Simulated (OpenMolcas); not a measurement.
**SiCl3 (charge +1): single-point calculation (part 1 of 4)**

System: SiCl3, charge +1, multiplicity 3.
Method: ROMP2/aug-cc-pVDZ, ROHF (OpenMolcas 26.06).

The geometry is that of the parent species in another charge or spin state. The geometry comes from this level: PBE0-D4/def2-TZVP.

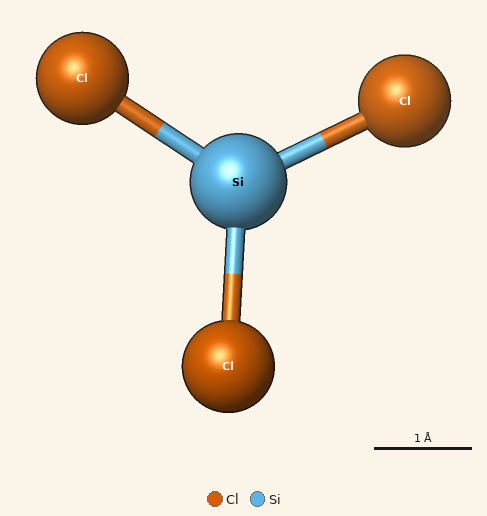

Figure 1. The structure (ball-and-stick view, seen at a tilt).

## Summary

| quantity | value |
| --- | --- |
| outcome | converged |
| total energy | −1667.552738 hartree |
| SCF energy | −1667.052257 hartree |
| correlation energy | −0.500481 hartree |
| basis functions | 108 |
| hardware | 1 thread of Arm Neoverse V2, 24 GiB of memory available, shared host |
| wall time | 1.7 min |
| peak memory | 0.63 GiB |

## Input
```
* Cl3Si ROMP2
>>> EXPORT MOLCAS_PRINT=2

&GATEWAY
  BasLib=$CurrDir
  Coord
  4
  angstrom
  Cl      -1.556000      -0.622300       0.990900
  Si       0.000000      -0.000100      -0.000100
  Cl       1.772000      -0.669600       0.449500
  Cl      -0.216000       1.292000      -1.440300
  Basis=aug-cc-pVDZ
  Group=NoSym

&SEWARD

&SCF
  UHF
  Charge=1
  Spin=3
  Thresholds=1e-10 1e-07 1e-07 1e-05
  PrOrbitals=1 1

&RASSCF
  FileOrb=$Project.UnaOrb
  Spin=3
  Nactel=2 0 0
  Inactive=31
  Ras2=2
  OutOrbitals=Canonical
  OrbListing=Nothing

&CASPT2
  IPEA=0.0
  Frozen=20
```

Launched with:
```bash
export MOLCAS_MEM=1860
pymolcas test.inp > test.log
```

## What the program printed
```
--- Start Module: gateway ---

                                              &GATEWAY

                       available to each process: 1.9 GB of memory, 1 thread

 Basis Set     1 Label: CL.AUG-CC-PVDZ
 Basis set is read from library:.
 basistype.tbl is not found

 Basis Set     2 Label: SI.AUG-CC-PVDZ
 Basis set is read from library:.
 basistype.tbl is not found

 Basis Set     3 Label: CL.AUG-CC-PVDZ
 Basis set is read from library:.
 basistype.tbl is not found

++    Symmetry information:
      ---------------------

                    Character Table for C1

                             E
                    a        1  x, y, xy, Rz, z, xz, Ry, yz, Rx, I
--

++    Basis set information:
      ----------------------

      Basis set label: CL.AUG-CC-PVDZ.........

      Electronic valence basis set:
      ------------------
      Associated Effective Charge  17.000000 au
      Associated Actual Charge     17.000000 au
      Nuclear Model: Point charge

      Shell  nPrim  nBasis  Cartesian Spherical Contaminant
         s      13       5        X
         p       9       4        X
         d       2       2                 X

      Basis set label: SI.AUG-CC-PVDZ.........

      Electronic valence basis set:
      ------------------
      Associated Effective Charge  14.000000 au
      Associated Actual Charge     14.000000 au
      Nuclear Model: Point charge

      Shell  nPrim  nBasis  Cartesian Spherical Contaminant
         s      13       5        X
         p       9       4        X
         d       2       2                 X

      Basis set label: CL.AUG-CC-PVDZ.........

      Electronic valence basis set:
      ------------------
      Associated Effective Charge  17.000000 au
      Associated Actual Charge     17.000000 au
      Nuclear Model: Point charge

      Shell  nPrim  nBasis  Cartesian Spherical Contaminant
         s      13       5        X
         p       9       4        X
         d       2       2                 X
--

++    Molecular structure info:
      -------------------------

                    ************************************************
                    **** Cartesian Coordinates / bohr, angstrom ****
                    ************************************************

     Center  Label                x              y              z                     x              y              z
        1      CL1             -2.940414      -1.175977       1.872530             -1.556000      -0.622300       0.990900
        2      SI2              0.000000      -0.000189      -0.000189              0.000000      -0.000100      -0.000100
        3      CL3              3.348595      -1.265361       0.849432              1.772000      -0.669600       0.449500
        4      CL4             -0.408181       2.441526      -2.721773             -0.216000       1.292000      -1.440300

                    ***************************************
                    *    InterNuclear Distances / bohr    *
                    ***************************************

               1 CL1           2 SI2           3 CL3           4 CL4
    1 CL1      0.000000
    2 SI2      3.679074        0.000000
    3 CL3      6.372311        3.679076        0.000000
    4 CL4      6.372295        3.679076        6.372431        0.000000

                    *******************************************
                    *    InterNuclear Distances / angstrom    *
                    *******************************************

               1 CL1           2 SI2           3 CL3           4 CL4
    1 CL1      0.000000
    2 SI2      1.946882        0.000000
    3 CL3      3.372082        1.946883        0.000000
    4 CL4      3.372073        1.946883        3.372145        0.000000
--

            Nuclear Potential Energy            330.12715085 au

--- Stop Module: gateway /rc=_RC_ALL_IS_WELL_ ---

--- Start Module: seward ---

                                              &SEWARD

                       available to each process: 1.9 GB of memory, 1 thread

               SEWARD will generate:
                  Multipole Moment integrals up to order  2
                  Kinetic Energy integrals
                  Nuclear Attraction integrals (point charge)
                  One-Electron Hamiltonian integrals
                  Velocity integrals
                  Orbital angular momentum around ( -0.0000   0.0000   0.0000 )
                  Velocity quadrupole around ( -0.0000   0.0000   0.0000 )
                  Two-Electron Repulsion integrals

                   Integrals are discarded if absolute value <: 1.00E-14
                   Integral cutoff threshold is set to       <: 1.00E-16

            Nuclear Potential Energy            330.12715085 au

      Basis set specifications :
      Symmetry species         a
      Basis functions          108

--- Stop Module: seward /rc=_RC_ALL_IS_WELL_ ---
--- Module seward spent 3 seconds ---

--- Start Module: scf ---

                                                &SCF

                       available to each process: 1.9 GB of memory, 1 thread

++    Input section:
      --------------

      Header of the integral files:

      Cartesian coordinates in angstrom:
      -----------------------------------------------------
      No.  Label        X            Y            Z
      -----------------------------------------------------
       1   CL1       -1.55600000  -0.62230000   0.99090000
       2   SI2        0.00000000  -0.00010000  -0.00010000
       3   CL3        1.77200000  -0.66960000   0.44950000
       4   CL4       -0.21600000   1.29200000  -1.44030000
      -----------------------------------------------------
      Nuclear repulsion energy =  330.12715085
--

++    Orbital specifications:
      -----------------------

      Symmetry species               1
                                     a
      Frozen orbitals                0
      Start temperature = 0.500
      End temperature   = 0.010
      Temperature Factor= 0.460
      Deleted orbitals               0
      Total number of orbitals     108
      Number of basis functions    108
--

      Molecular charge                           1.000

++    Optimization specifications:
      ----------------------------

      SCF Algorithm: Conventional USCF
      D(i)-D(i-1) density differences are used
      Number of density matrices in core                 5
      Maximum number of NDDO SCF iterations            400
      Maximum number of HF SCF iterations              400
      Threshold for SCF energy change             1.00E-10
      Threshold for density matrix                1.00E-07
      Threshold for Fock matrix                   1.00E-07
      Threshold for linear dependence             1.00E-09
      Threshold at which DIIS is turned on        1.50E-01
      Maximum depth in the DIIS procedure                5
      Maximum depth in the BFGS Hessian update          30
      Threshold at which QNR/C2DIIS is turned on  7.50E-02
      Threshold for Norm(delta) (QNR/C2DIIS)      1.00E-05
      All orbitals punched on: UHFORB
--

      Input vectors read from INPORB
      Orbital file label: *Guess orbitals

++ Convergence information
                               UHF SCF        iterations: Energy and convergence statistics

Iter     Tot. SCF        One-elec.       Two-elec.     Energy      Max Dij or  Max Fij      DNorm      TNorm      AccCon     Time
         Energy          Energy          Energy        Change      Delta Norm                                                in Sec.

 The total and one-electron energies are shifted by a value of      1000. a.u.

   1  -663.662760144 -1942.731200595   948.941289602   0.00E+00    1.47E-01*   3.09E-01*    1.45E+01   2.71E+02   None         0.
   2  -662.420303191 -1913.839194310   921.291740270   1.24E+00*   1.47E-01*   1.56E-13     3.84E+01   2.67E+02   EDIIS        0.
   3  -666.078128397 -1943.348742744   947.143463498  -3.66E+00*   3.15E-01*   1.17E-01*    1.05E+01   2.70E+02   EDIIS        0.
   4  -666.742680995 -1950.571494891   953.701663047  -6.65E-01*   1.91E-01*   1.22E-01*    5.71E+00   2.72E+02   EDIIS        0.
   5  -666.846135487 -1947.161544728   950.188258392  -1.03E-01*   9.89E-02*   8.31E-02*    2.59E+00   2.71E+02   EDIIS        0.
   6  -667.013568879 -1948.779510325   951.638790598  -1.67E-01*   1.25E-01*   5.49E-02*    2.54E+00   2.71E+02   EDIIS        0.
   7  -667.032848376 -1948.259094148   951.099094924  -1.93E-02*   4.23E-02*   3.15E-02*    9.37E-01   2.71E+02   EDIIS        0.
   8  -667.036743423 -1948.659189246   951.495294974  -3.90E-03*   3.35E-02*   1.70E-02*    5.83E-01   2.71E+02   EDIIS        0.

       Fermi aufbau procedure completed!
      nOcc(alpha)=   33
      nOcc(beta) =   31

   9  -667.037857290 -1948.455446754   951.290438616  -1.11E-03*   7.50E-03*   6.37E-03*    2.64E-01   2.71E+02   c2DIIS       0.
  10  -667.038237085 -1948.539455728   951.374067795  -3.80E-04*   1.32E-02*   1.64E-03*    7.31E-02   2.71E+02   QNRc2DIIS    0.
  11  -667.038293452 -1948.535341174   951.369896873  -5.64E-05*   1.88E-02*   8.50E-04*    3.62E-02   2.71E+02   QNRc2DIIS    0.
  12  -667.038320661 -1948.546038153   951.380566643  -2.72E-05*   1.86E-03*   2.23E-04*    5.47E-02   2.71E+02   QNRc2DIIS    0.
  13  -667.038321699 -1948.542086050   951.376613502  -1.04E-06*   1.57E-03*   6.45E-05*    6.42E-03   2.71E+02   QNRc2DIIS    0.
  14  -667.038321902 -1948.541897751   951.376425000  -2.02E-07*   5.96E-04*   5.69E-05*    4.08E-03   2.71E+02   QNRc2DIIS    0.
  15  -667.038321938 -1948.541954668   951.376481881  -3.65E-08*   2.06E-03*   5.84E-05*    1.42E-03   2.71E+02   QNRc2DIIS    0.
  16  -667.038321944 -1948.542338493   951.376865700  -5.89E-09*   7.92E-04*   6.32E-05*    4.98E-03   2.71E+02   QNRc2DIIS    0.
  17  -667.038322082 -1948.541969104   951.376496173  -1.38E-07*   1.21E-02*   6.48E-05*    1.75E-03   2.71E+02   QNRc2DIIS    0.
  18  -667.038321447 -1948.540254236   951.374781940   6.35E-07*   3.39E-03*   4.85E-05*    2.91E-02   2.71E+02   QNRc2DIIS    0.
  19  -667.038321441 -1948.542355009   951.376882719   5.96E-09*   5.53E-04*   5.09E-05*    7.96E-03   2.71E+02   QNRc2DIIS    0.
  20  -667.038321454 -1948.542700626   951.377228324  -1.25E-08*   2.22E-03*   4.80E-05*    1.38E-03   2.71E+02   QNRc2DIIS    0.
  21  -667.038321489 -1948.544097193   951.378624855  -3.54E-08*   8.05E-03*   6.82E-05*    5.13E-03   2.71E+02   QNRc2DIIS    0.
  22  -667.038321445 -1948.539046640   951.373574347   4.40E-08*   4.43E-03*   5.94E-05*    1.87E-02   2.71E+02   QNRc2DIIS    0.
  23  -667.038321519 -1948.542871452   951.377399084  -7.38E-08*   9.55E-03*   5.00E-05*    9.68E-03   2.71E+02   QNRc2DIIS    0.
  24  -667.038321735 -1948.552227705   951.386755121  -2.16E-07*   1.13E-02*   2.26E-04*    1.86E-02   2.71E+02   QNRc2DIIS    0.
  25  -667.038321291 -1948.540013809   951.374541669   4.43E-07*   6.20E-03*   3.13E-05*    1.95E-02   2.71E+02   QNRc2DIIS    0.
  26  -667.038321204 -1948.533797493   951.368325440   8.73E-08*   7.61E-03*   1.67E-04*    1.02E-02   2.71E+02   QNRc2DIIS    0.
  27  -667.038321259 -1948.526223928   951.360751821  -5.47E-08*   4.93E-03*   3.14E-04*    1.49E-02   2.71E+02   QNRc2DIIS    0.
  28  -667.038321183 -1948.531476931   951.366004899   7.52E-08*   2.36E-03*   2.18E-04*    8.83E-03   2.71E+02   QNRc2DIIS    0.
  29  -667.038321203 -1948.534015495   951.368543443  -1.97E-08*   4.74E-03*   1.68E-04*    4.04E-03   2.71E+02   QNRc2DIIS    0.
  30  -667.038321161 -1948.528829001   951.363356991   4.19E-08*   2.03E-03*   2.72E-04*    8.11E-03   2.71E+02   QNRc2DIIS    0.
  31  -667.038321163 -1948.526626824   951.361154812  -2.03E-09*   7.93E-04*   3.15E-04*    3.73E-03   2.71E+02   QNRc2DIIS    0.
  32  -667.038321157 -1948.526654760   951.361182755   6.48E-09*   3.04E-03*   3.14E-04*    1.95E-03   2.71E+02   QNRc2DIIS    0.
  33  -667.038321187 -1948.524875229   951.359403192  -3.08E-08*   2.37E-02*   3.47E-04*    7.34E-03   2.71E+02   QNRc2DIIS    0.
  34  -667.038321231 -1948.547037983   951.381565903  -4.37E-08*   6.40E-03*   9.07E-05*    5.08E-02   2.71E+02   QNRc2DIIS    0.
  35  -667.038321206 -1948.539706515   951.374234460   2.52E-08*   1.08E-03*   4.58E-05*    1.22E-02   2.71E+02   QNRc2DIIS    0.
  36  -667.038321208 -1948.539182372   951.373710315  -2.34E-09*   2.57E-03*   6.01E-05*    2.55E-03   2.71E+02   QNRc2DIIS    0.
  37  -667.038321204 -1948.539899584   951.374427531   4.75E-09*   2.98E-03*   3.40E-05*    6.28E-03   2.71E+02   QNRc2DIIS    0.
  38  -667.038321200 -1948.537874214   951.372402165   3.04E-09*   3.27E-03*   8.20E-05*    6.87E-03   2.71E+02   QNRc2DIIS    0.
  39  -667.038321190 -1948.537626651   951.372154613   1.08E-08*   6.19E-03*   6.48E-05*    8.12E-03   2.71E+02   QNRc2DIIS    0.
  40  -667.038321207 -1948.546022792   951.380550736  -1.74E-08*   4.57E-03*   7.95E-05*    1.13E-02   2.71E+02   QNRc2DIIS    0.
  41  -667.038321210 -1948.542458153   951.376986093  -3.43E-09*   4.86E-04*   7.46E-06*    1.04E-02   2.71E+02   QNRc2DIIS    0.
  42  -667.038321212 -1948.542840814   951.377368753  -2.01E-09*   4.82E-03*   1.28E-05*    1.05E-03   2.71E+02   QNRc2DIIS    0.
  43  -667.038321211 -1948.540502464   951.375030404   1.09E-09*   3.71E-03*   2.80E-05*    1.15E-02   2.71E+02   QNRc2DIIS    0.
  44  -667.038321208 -1948.542023477   951.376551420   3.24E-09*   3.93E-04*   3.33E-06*    9.05E-03   2.71E+02   QNRc2DIIS    0.
  45  -667.038321208 -1948.541993994   951.376521937  -8.07E-11    2.08E-03*   2.89E-06*    9.63E-04   2.71E+02   QNRc2DIIS    0.
  46  -667.038321207 -1948.542472018   951.376999962   1.68E-09*   1.70E-03*   1.62E-05*    5.12E-03   2.71E+02   QNRc2DIIS    0.
  47  -667.038321208 -1948.542130463   951.376658406  -1.77E-09*   5.85E-04*   1.58E-06*    4.19E-03   2.71E+02   QNRc2DIIS    0.
  48  -667.038321208 -1948.541932548   951.376460491  -1.39E-11    2.40E-04*   2.73E-06*    1.44E-03   2.71E+02   QNRc2DIIS    0.
  49  -667.038321207 -1948.542135845   951.376663789   9.30E-10*   1.36E-04*   6.22E-06*    5.90E-04   2.71E+02   QNRc2DIIS    0.
  50  -667.038321208 -1948.542026008   951.376553951  -8.57E-10*   8.95E-05*   1.88E-06*    3.16E-04   2.71E+02   QNRc2DIIS    0.
  51  -667.038321208 -1948.542065961   951.376593903  -5.96E-11    9.17E-05*   6.48E-07*    2.16E-04   2.71E+02   QNRc2DIIS    0.
  52  -667.038321208 -1948.542058747   951.376586690   2.02E-11*   4.41E-05*   7.14E-07*    2.16E-04   2.71E+02   QNRc2DIIS    0.
  53  -667.038321208 -1948.542002394   951.376530337   1.93E-11*   1.14E-04*   1.30E-06*    1.08E-04   2.71E+02   QNRc2DIIS    0.
  54  -667.038321208 -1948.542035266   951.376563209  -2.96E-11    2.50E-05*   1.01E-06*    2.74E-04   2.71E+02   QNRc2DIIS    0.
  55  -667.038321208 -1948.542140633   951.376668576   6.03E-11*   3.22E-05*   1.70E-06*    6.15E-05   2.71E+02   QNRc2DIIS    0.
  56  -667.038321208 -1948.542054309   951.376582252  -6.75E-11    5.81E-06    6.70E-07*    8.25E-05   2.71E+02   QNRc2DIIS    0.
  57  -667.038321208 -1948.542040513   951.376568456   2.27E-13*   2.53E-05*   4.82E-07*    1.54E-05   2.71E+02   QNRc2DIIS    0.
  58  -667.038321208 -1948.542095515   951.376623457   1.55E-11*   4.25E-05*   1.12E-06*    6.12E-05   2.71E+02   QNRc2DIIS    0.
  59  -667.038321208 -1948.541926091   951.376454034   1.28E-10*   3.01E-05*   2.70E-06*    1.08E-04   2.71E+02   QNRc2DIIS    0.
  60  -667.038321208 -1948.542042753   951.376570696  -1.22E-10*   4.07E-05*   1.04E-06*    7.96E-05   2.71E+02   QNRc2DIIS    0.
  61  -667.038321208 -1948.542163830   951.376691773   2.57E-10*   4.38E-05*   3.87E-06*    1.07E-04   2.71E+02   QNRc2DIIS    0.
  62  -667.038321208 -1948.542109134   951.376637077  -2.19E-10*   4.38E-04*   1.86E-06*    1.27E-04   2.71E+02   QNRc2DIIS    0.
  63  -667.038321173 -1948.542433744   951.376961723   3.53E-08*   4.48E-04*   3.57E-05*    1.13E-03   2.71E+02   QNRc2DIIS    0.
  64  -667.038321208 -1948.542083882   951.376611825  -3.53E-08*   4.38E-05*   1.42E-06*    1.16E-03   2.71E+02   QNRc2DIIS    0.
  65  -667.038321208 -1948.542231509   951.376759452   1.74E-10*   9.38E-05*   3.26E-06*    1.11E-04   2.71E+02   QNRc2DIIS    0.
  66  -667.038321207 -1948.542171637   951.376699581   7.46E-10*   2.93E-04*   6.99E-06*    2.39E-04   2.71E+02   QNRc2DIIS    0.
  67  -667.038321194 -1948.542253584   951.376781542   1.37E-08*   2.53E-03*   2.50E-05*    7.77E-04   2.71E+02   QNRc2DIIS    0.
  68  -667.038320522 -1948.541662984   951.376191613   6.71E-07*   1.65E-02*   1.79E-04*    5.89E-03   2.71E+02   QNRc2DIIS    0.
  69  -667.038294198 -1948.545495793   951.380050745   2.63E-05*   1.60E-02*   9.81E-04*    4.14E-02   2.71E+02   QNRc2DIIS    0.
  70  -667.038321208 -1948.541995112   951.376523055  -2.70E-05*   7.33E-04*   5.21E-07*    3.95E-02   2.71E+02   QNRc2DIIS    0.
  71  -667.038321151 -1948.541873856   951.376401857   5.75E-08*   5.24E-04*   4.53E-05*    1.82E-03   2.71E+02   QNRc2DIIS    0.
  72  -667.038321204 -1948.541991873   951.376519821  -5.28E-08*   2.06E-04*   1.31E-05*    1.30E-03   2.71E+02   QNRc2DIIS    0.
  73  -667.038321208 -1948.542038712   951.376566655  -4.77E-09*   5.48E-06    4.27E-07*    5.10E-04   2.71E+02   QNRc2DIIS    0.
  74  -667.038321208 -1948.542038838   951.376566781  -6.14E-12    2.39E-06    5.78E-07*    1.36E-05   2.71E+02   QNRc2DIIS    0.
  75  -667.038321208 -1948.542038525   951.376566468  -9.09E-13    4.23E-06    6.23E-07*    3.50E-06   2.71E+02   QNRc2DIIS    0.
  76  -667.038321208 -1948.542035305   951.376563247  -1.30E-11    2.76E-06    6.94E-07*    6.42E-06   2.71E+02   QNRc2DIIS    0.
  77  -667.038321208 -1948.542035563   951.376563506   1.14E-12*   1.97E-06    7.39E-07*    3.95E-06   2.71E+02   QNRc2DIIS    0.
  78  -667.038321208 -1948.542035723   951.376563666  -1.14E-12    3.01E-06    7.68E-07*    2.77E-06   2.71E+02   QNRc2DIIS    0.
  79  -667.038321208 -1948.542035931   951.376563873   2.27E-12*   3.30E-06    8.11E-07*    4.20E-06   2.71E+02   QNRc2DIIS    0.
  80  -667.038321208 -1948.542036077   951.376564020  -1.55E-11    4.86E-05*   8.61E-07*    4.63E-06   2.71E+02   QNRc2DIIS    0.
  81  -667.038321208 -1948.542033308   951.376561251   4.14E-11*   3.15E-06    1.94E-07*    6.58E-05   2.71E+02   QNRc2DIIS    0.
  82  -667.038321208 -1948.542033644   951.376561587   2.50E-12*   1.21E-05*   1.83E-07*    6.54E-06   2.71E+02   QNRc2DIIS    0.
  83  -667.038321208 -1948.542036952   951.376564895  -6.14E-12    2.52E-06    1.87E-07*    1.87E-05   2.71E+02   QNRc2DIIS    0.
  84  -667.038321208 -1948.542036533   951.376564476   5.91E-12*   1.68E-06    1.73E-07*    3.91E-06   2.71E+02   QNRc2DIIS    0.
  85  -667.038321208 -1948.542036245   951.376564187  -7.50E-12    1.55E-06    1.76E-07*    2.71E-06   2.71E+02   QNRc2DIIS    0.
  86  -667.038321208 -1948.542035877   951.376563820   5.23E-12*   1.84E-06    1.81E-07*    2.47E-06   2.71E+02   QNRc2DIIS    0.
  87  -667.038321208 -1948.542035767   951.376563709  -5.23E-12    3.16E-07    1.83E-07*    2.67E-06   2.71E+02   QNRc2DIIS    0.
```
